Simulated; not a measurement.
# Layer-resolved density of states of five layers of Ga₂S₂

The density of states of five layers of Ga₂S₂, projected onto the atoms of each layer (PBE-D3(BJ), 18 × 18 k-points in the plane). Symbols along the top name the layers, the dashed line is the valence edge. The brightest or darkest 1 % of values share one colour.

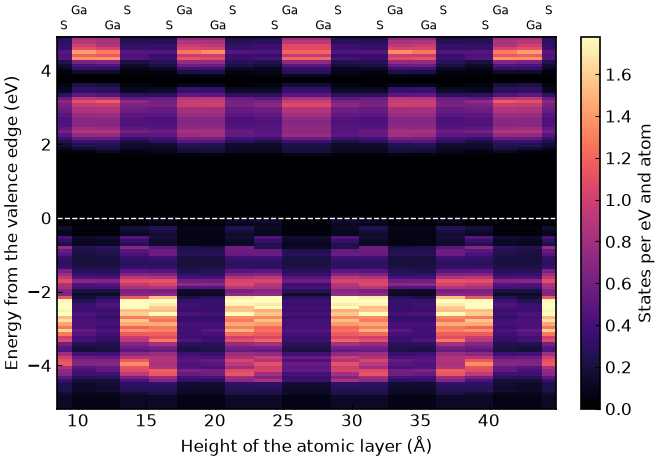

On this mesh of k-points the gap is 1.71 eV, and no layer has states in it. In the top 1 eV of the valence band six of the S layers have the most states per atom (0.26 per eV), in the lowest 1 eV of the conduction band eight of the Ga layers (0.51). Only some of the empty bands were computed, so the map stops below the last of them and may lack states near its top. Whether such a sheet can be made isn't tested here.

Cost of the run (SCF, bands and DOS, PBE-D3(BJ), GaS, 20 atoms, k-mesh 18×18×1, cutoff 420 eV): 6.5 min of wall time on 4 threads of Arm Neoverse N1, shared host.
